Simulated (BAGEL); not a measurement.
# CH5OSi (SMILES C[SiH]O) at UHF/6-31G(d) (density fitting with qzvpp-jkfit, spherical functions)

Aim: the vertical ionisation energy of CH5OSi at UHF/6-31G* (density fitting with qzvpp-jkfit, spherical functions), from 2 runs. 

The calculation is run with BAGEL 1.2.2.

22 further runs of the same task are left out: 22 set aside as unsound or not needed.

### Step 1. The system as given

The species is CH5OSi (8 atoms), meant as a doublet with charge 0. SMILES: `C[SiH]O`. The coordinates come from a PBE0-D4/def2-TZVP relaxation. This is one conformer, not always the lowest.

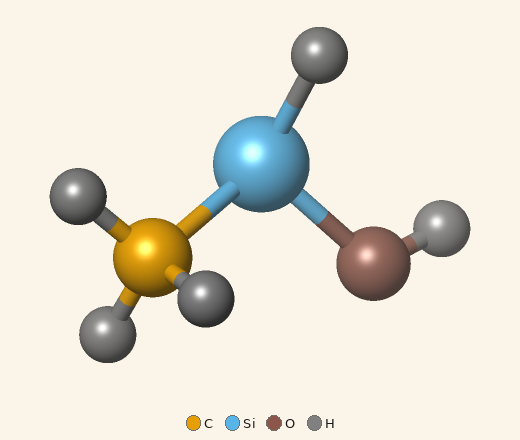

Viewed from a chosen angle; carbon amber, silicon blue, oxygen brown, hydrogen grey.

### Step 2. The energy at UHF/6-31G(d) (density fitting with qzvpp-jkfit, spherical functions)

File calc.json:

```json
{ "bagel" : [

{
  "title" : "molecule",
  "basis" : "6-31gs.json",
  "df_basis" : "qzvpp-jkfit",
  "angstrom" : true,
  "geometry" : [
    { "atom" : "C", "xyz" : [   -0.688200,    0.901800,   -0.099400 ] },
    { "atom" : "Si", "xyz" : [    0.670300,   -0.323400,   -0.458400 ] },
    { "atom" : "O", "xyz" : [    0.201200,   -1.753600,    0.234600 ] },
    { "atom" : "H", "xyz" : [   -1.628600,    0.589000,   -0.557100 ] },
    { "atom" : "H", "xyz" : [   -0.424700,    1.887000,   -0.490900 ] },
    { "atom" : "H", "xyz" : [   -0.841600,    0.986400,    0.980700 ] },
    { "atom" : "H", "xyz" : [    1.974600,    0.132900,    0.129400 ] },
    { "atom" : "H", "xyz" : [    0.828900,   -2.477200,    0.205400 ] }
  ]
},
{
  "title" : "uhf",
  "nopen" : 1
},
{
  "title" : "print",
  "file" : "orbitals.molden",
  "orbitals" : true
}

]}
```

The basis set 6-31G* is read from a file made from the Basis Set Exchange's data (not shown).

Started as:

```bash
$ BAGEL_NUM_THREADS=1 BAGEL calc.json > calc.out
```

What it wrote:

```text
* using 1 threads per process

  ===============================================================
  ===============================================================

  *** Geometry ***

  { "atom" : "C", "xyz" : [     -1.300510,      1.704155,     -0.187839 ] },
  { "atom" : "Si", "xyz" : [      1.266683,     -0.611137,     -0.866250 ] },
  { "atom" : "O", "xyz" : [      0.380213,     -3.313824,      0.443330 ] },
  { "atom" : "H", "xyz" : [     -3.077608,      1.113049,     -1.052766 ] },
  { "atom" : "H", "xyz" : [     -0.802567,      3.565913,     -0.927667 ] },
  { "atom" : "H", "xyz" : [     -1.590394,      1.864026,      1.853254 ] },
  { "atom" : "H", "xyz" : [      3.731453,      0.251145,      0.244531 ] },
  { "atom" : "H", "xyz" : [      1.566394,     -4.681230,      0.388150 ] },

  Number of auxiliary basis functions:      370

  Since a DF basis is specified, we compute 2- and 3-index integrals:
    o Being stored without compression. Storage requirement is 0.009 GB

  Number of basis functions:       56
  Number of electrons      :       33

    * METHOD: MOLECULE                             0.12

  *** Open-shell HF ***

  === Nuclear Repulsion ===
   108.4498116219

      * DIIS with orbital gradients will be used.

  === UHF iteration (6-31gs.json) ===
      0       -404.35411677          0.05394441           0.04
      1       -404.48203064          0.03409247           0.04
      2       -404.52457664          0.02213091           0.04
      3       -404.55291672          0.00139183           0.04
      4       -404.55333914          0.00056279           0.04
      5       -404.55340331          0.00016534           0.04
      6       -404.55342163          0.00005097           0.04
      7       -404.55342478          0.00001591           0.04
      8       -404.55342529          0.00000585           0.04
      9       -404.55342540          0.00000198           0.04
     10       -404.55342542          0.00000086           0.04
     11       -404.55342542          0.00000042           0.04
     12       -404.55342542          0.00000018           0.04
     13       -404.55342542          0.00000008           0.04
     14       -404.55342542          0.00000004           0.04
     15       -404.55342542          0.00000002           0.04
     16       -404.55342542          0.00000001           0.04
     17       -404.55342542          0.00000000           0.04
    * SCF iteration converged.

    * S^2 (UHF) is 0.7527

    * Permanent dipole moment:
           (   -0.323445,     0.051403,     0.188169) a.u.

    * METHOD: UHF                                  0.82

    * METHOD: PRINT                                0.01

  ===============================================================
```

Run time: 1.1 s. Hardware: 1 thread of Arm Neoverse V1, shared host.

### Step 3. The singlet cation at the same level

File hf.json:

```json
{ "bagel": [

{
  "title": "molecule",
  "basis": "6-31gs.json",
  "df_basis": "qzvpp-jkfit",
  "angstrom": true,
  "geometry": [
    { "atom": "C", "xyz": [      -0.688200,       0.901800,      -0.099400 ] },
    { "atom": "Si", "xyz": [       0.670300,      -0.323400,      -0.458400 ] },
    { "atom": "O", "xyz": [       0.201200,      -1.753600,       0.234600 ] },
    { "atom": "H", "xyz": [      -1.628600,       0.589000,      -0.557100 ] },
    { "atom": "H", "xyz": [      -0.424700,       1.887000,      -0.490900 ] },
    { "atom": "H", "xyz": [      -0.841600,       0.986400,       0.980700 ] },
    { "atom": "H", "xyz": [       1.974600,       0.132900,       0.129400 ] },
    { "atom": "H", "xyz": [       0.828900,      -2.477200,       0.205400 ] }
  ]
},

{
  "title": "hf",
  "charge": 1
},

{
  "title": "print",
  "file": "orbitals.molden",
  "orbitals": true
}

]}
```

The basis set 6-31G* is read from a file made from the Basis Set Exchange's data (not shown).

Started as:

```bash
$ BAGEL_NUM_THREADS=1 BAGEL hf.json > hf.out
```

What it wrote:

```text
* using 1 threads per process

  ===============================================================
  ===============================================================

  *** Geometry ***

  { "atom" : "C", "xyz" : [     -1.300510,      1.704155,     -0.187839 ] },
  { "atom" : "Si", "xyz" : [      1.266683,     -0.611137,     -0.866250 ] },
  { "atom" : "O", "xyz" : [      0.380213,     -3.313824,      0.443330 ] },
  { "atom" : "H", "xyz" : [     -3.077608,      1.113049,     -1.052766 ] },
  { "atom" : "H", "xyz" : [     -0.802567,      3.565913,     -0.927667 ] },
  { "atom" : "H", "xyz" : [     -1.590394,      1.864026,      1.853254 ] },
  { "atom" : "H", "xyz" : [      3.731453,      0.251145,      0.244531 ] },
  { "atom" : "H", "xyz" : [      1.566394,     -4.681230,      0.388150 ] },

  Number of auxiliary basis functions:      370

  Since a DF basis is specified, we compute 2- and 3-index integrals:
    o Being stored without compression. Storage requirement is 0.009 GB

  Number of basis functions:       56
  Number of electrons      :       33

    * METHOD: MOLECULE                             0.12

  *** RHF ***

  === Nuclear Repulsion ===
   108.4498116219

      * DIIS with orbital gradients will be used.

  === RHF iteration (6-31gs.json) ===
      0       -404.07367729          0.02780601           0.02
      1       -404.18853459          0.02001641           0.02
      2       -404.27384607          0.00241458           0.02
      3       -404.27560751          0.00070404           0.02
      4       -404.27579224          0.00018287           0.02
      5       -404.27581030          0.00005777           0.02
      6       -404.27581323          0.00002083           0.02
      7       -404.27581362          0.00000619           0.02
      8       -404.27581366          0.00000199           0.02
      9       -404.27581367          0.00000095           0.02
     10       -404.27581367          0.00000038           0.02
     11       -404.27581367          0.00000010           0.02
     12       -404.27581367          0.00000004           0.02
     13       -404.27581367          0.00000002           0.02
     14       -404.27581367          0.00000001           0.02
    * SCF iteration converged.

    * Permanent dipole moment:
           (   -1.053081,    -0.118920,     1.004828) a.u.

    * METHOD: HF                                   0.39

    * METHOD: PRINT                                0.01

  ===============================================================
```

Run time: 0.66 s. Hardware: 1 thread of Arm Neoverse V1, shared host.

### Step 4. Summary of results

At UHF/6-31G* (density fitting with qzvpp-jkfit, spherical functions):

| quantity | value |
| --- | --- |
| doublet CH5OSi: total energy | -404.55343 Eh |
| doublet CH5OSi: dipole moment | 0.96 D |
| doublet CH5OSi: ⟨S²⟩ | 0.753 |
| singlet cation: total energy | -404.27581 Eh |
| singlet cation: HOMO energy | -18.61 eV |
| singlet cation: LUMO energy | -6.66 eV |
| singlet cation: HOMO–LUMO gap | 11.95 eV |
| vertical ionisation energy (to the singlet cation) | 7.554 eV |

What this shows: The vertical ionisation energy comes to 7.55 eV (729 kJ/mol). Only the singlet of the ionised species was computed; a triplet could lie lower.
